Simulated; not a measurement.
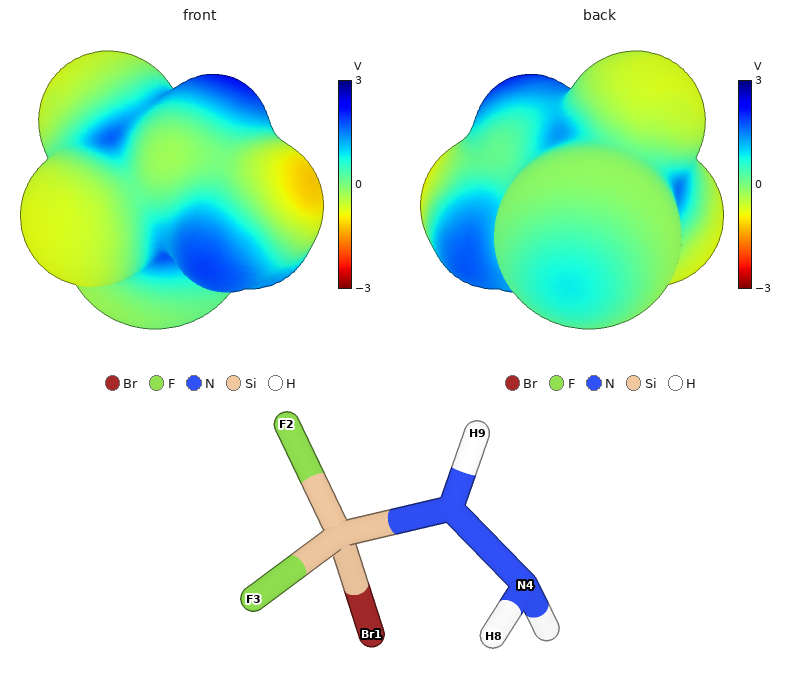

Figure 1: BrF2H3N2Si (SMILES NN[Si](F)(F)Br). The electrostatic potential painted on the density surface at 0.002 e/bohr³, seen from the front and from behind; the colour scale runs from red (negative) to blue (positive). The bare structure is drawn below in the same view.

Geometry: PBE-D3(BJ)/def2-SVP.

Level of theory: isolated molecule in a Gaussian basis; Kohn-Sham density functional theory, functional PBE0.

```xyz
9

Br    0.3561    1.6556   -1.3145
F     2.7386    1.0286    0.7026
F     0.3360    0.2900    1.4377
N     0.8016   -1.9712   -1.1930
N     1.7190   -1.1860   -0.4603
Si    1.3601    0.3554    0.1787
H     0.3830   -1.4126   -1.9520
H     0.0374   -2.2784   -0.5765
H     2.6856   -1.5148   -0.5310
```

> Where is the surface potential most negative and most positive?

The most negative region (about −1.1 V) lies over N4, the most positive (about +2.1 V) over H9. Br1 shows a σ-hole: about +0.8 V at the tip opposite its bond, against about 0.0 V on its flanks. N4 is a likely acceptor of a hydrogen bond.

Timing: the run behind this (9 atoms in its input) took 7.8 s of wall time on 2 threads of Intel Xeon Platinum 8375C (Ice Lake). Launch command: `dft run input.yaml --threads 2 --pin off --max-ram 4350MiB --events-out events.jsonl --progress --plain --runs-dir runs`. The host was shared, and the program was a development build.
